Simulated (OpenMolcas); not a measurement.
# A ladder of methods for Si2H4F2 (SMILES F[SiH2][SiH2]F)

The species is Si2H4F2 (8 atoms), meant as a singlet with charge 0. SMILES: `F[SiH2][SiH2]F`. Geometry: relaxed at PBE0-D4/def2-TZVP. This is one conformer, not always the lowest.

```xyz
8

F    -1.9348    1.2058   -0.2745
Si   -0.3578    1.1281    0.0124
Si    0.3586   -1.1096    0.0441
F     0.2810   -1.7420   -1.4288
H     0.3401    1.9142   -1.0370
H    -0.0998    1.7437    1.3416
H     1.7748   -1.1640    0.4954
H    -0.4771   -1.9419    0.9468
```

Quantity: the energy change with the Si3–H8 bond stretched from 1.485 to 1.708 Å, in eV. The values are calculated.

```json
{"level": "HF/6-31G* (spherical functions) (restricted)", "kind": "Hartree–Fock", "program": "OpenMolcas", "value (eV)": "0.41", "CPU time (all runs)": "20 s"}
{"level": "SVWN5/6-31G* (spherical functions) (restricted)", "kind": "LDA", "program": "OpenMolcas", "value (eV)": "0.26", "CPU time (all runs)": "53 s"}
{"level": "PBE/6-31G* (spherical functions) (restricted)", "kind": "GGA", "program": "OpenMolcas", "value (eV)": "0.26", "CPU time (all runs)": "70 s"}
{"level": "TPSS/6-31G* (spherical functions) (restricted)", "kind": "meta-GGA", "program": "OpenMolcas", "value (eV)": "0.32", "CPU time (all runs)": "80 s"}
{"level": "r2SCAN/6-31G* (spherical functions) (restricted)", "kind": "meta-GGA", "program": "OpenMolcas", "value (eV)": "0.31", "CPU time (all runs)": "59 s"}
{"level": "B3LYP/6-31G* (spherical functions) (restricted)", "kind": "global hybrid", "program": "OpenMolcas", "value (eV)": "0.32", "CPU time (all runs)": "51 s"}
{"level": "M06-2X/6-31G* (spherical functions) (restricted)", "kind": "hybrid meta-GGA", "program": "OpenMolcas", "value (eV)": "0.36", "CPU time (all runs)": "63 s"}
{"level": "MP2/6-31G* (spherical functions) (restricted)", "kind": "perturbation theory", "program": "OpenMolcas", "value (eV)": "0.35", "CPU time (all runs)": "16 s"}
```

The first shape isn't each level's own minimum. The values span 0.26 to 0.41 eV. Times are those of the runs behind each value, whatever else they computed, on shared processors: orders of magnitude only.

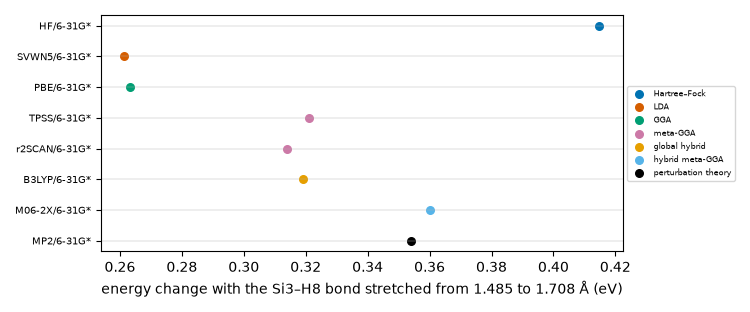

The values of the table, level by level.

Hardware used for the timed runs behind this: one thread of AMD EPYC 7R43 (Zen 3). The hosts were shared with other jobs.
